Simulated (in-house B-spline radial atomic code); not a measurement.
**Po⁴⁵⁺: Hartree-Fock with and without relativity**

Aim: what relativity does to the energy, levels and radii of Po⁴⁵⁺.

Method: Hartree-Fock averaged over the configuration, non-relativistic (point nucleus) and Dirac-Coulomb (finite nucleus); spherical all-electron atom at the radial basis limit. Code: in-house B-spline radial atomic code version 1.

## 1. Starting point

```
element       : polonium (Z = 84)
charge        : +45
electrons     : 39
configuration : [Kr] 4d3
nucleus       : point (non-relativistic run); Fermi, rms radius 5.563 fm (Dirac runs)
```

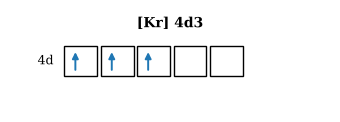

Outer shells as boxes.

The boxes draw the filling by Hund's rule, which heavy ions in jj coupling don't follow; these runs average over all states of the configuration.

## 2. Non-relativistic run

The run's settings:

```ini
Z = 84
electrons = 39.0
configuration = [Kr] 4d3
hamiltonian = nr
method = hf
spin_polarised = False
```

## 3. Dirac-Coulomb run

The run's settings:

```ini
Z = 84
electrons = 39.0
configuration = [Kr] 4d3
hamiltonian = dirac
method = hf
spin_polarised = False
nucleus = fermi
rms_radius = 5.5628
mass_number = 209
atomic_mass = 208.982430361
speed_of_light = 137.035999084
```

## 4. Dirac-Coulomb run in the lowest jj configuration, 1s2 2s2 2p6 3s2 3p6 3d10 4s2 4p6 4d-3

In configurations, a minus sign after the shell means j = l − 1/2 and a plus sign j = l + 1/2; the count of electrons follows.

The settings differ from step 3 so:

```diff
@@ -2,3 +2,3 @@
 electrons = 39.0
-configuration = [Kr] 4d3
+configuration = 1s2 2s2 2p6 3s2 3p6 3d10 4s2 4p6 4d-3
 hamiltonian = dirac
```

Q: How much does each shell's level and mean radius change with the Dirac Hamiltonian, and the total energy?

The runs gave:

Levels and radii; the Dirac values are averaged over j with the occupations as weights.

| shell | ε non-rel. (eV) | ε Dirac (eV) | <r> non-rel. (bohr) | <r> Dirac (bohr) | change of <r> (%) |
| --- | --- | --- | --- | --- | --- |
| 1s | -85871.2 | -95924.3 | 0.01801 | 0.01554 | -13.74 |
| 2s | -16516.5 | -19257.4 | 0.07558 | 0.06461 | -14.52 |
| 2p | -15983.5 | -16926.1 | 0.06388 | 0.05902 | -7.60 |
| 3s | -5611.32 | -6334.59 | 0.1866 | 0.1660 | -11.06 |
| 3p | -5361.70 | -5645.85 | 0.1773 | 0.1670 | -5.78 |
| 3d | -4906.14 | -4895.31 | 0.1544 | 0.1524 | -1.34 |
| 4s | -2632.24 | -2876.45 | 0.3696 | 0.3385 | -8.43 |
| 4p | -2511.62 | -2612.89 | 0.3661 | 0.3503 | -4.31 |
| 4d | -2319.49 | -2326.29 | 0.3533 | 0.3499 | -0.95 |

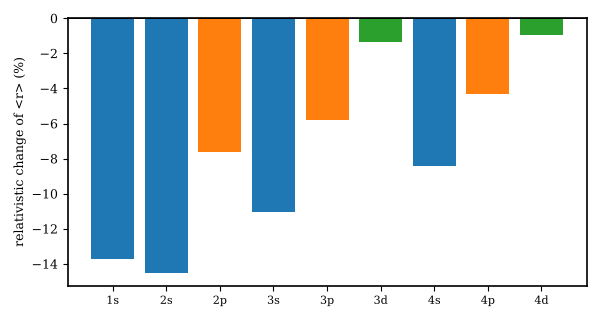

Change of each shell's mean radius through relativity; one colour for each l.

**Reading.** The Dirac run lies -1554.01 hartree (-8 %) from the non-relativistic one; the finite nucleus has a part in that. First-order perturbation theory (mass-velocity plus Darwin) gives -1254.08 hartree, which is 81 % of the full shift. Averaged over j, the 2s shell contracts most (-14.52 %). Spin-orbit coupling splits the 4d level by 37.492 eV and the 2p level by 2461.49 eV. The lowest jj configuration lies 68.662 eV below the average over the whole configuration. Breit terms add 25.8 hartree and QED terms 18.3 hartree.

Timing: 3 timed runs behind this needed 0.07 to 0.65 s of wall time each, on one thread (processor not recorded).
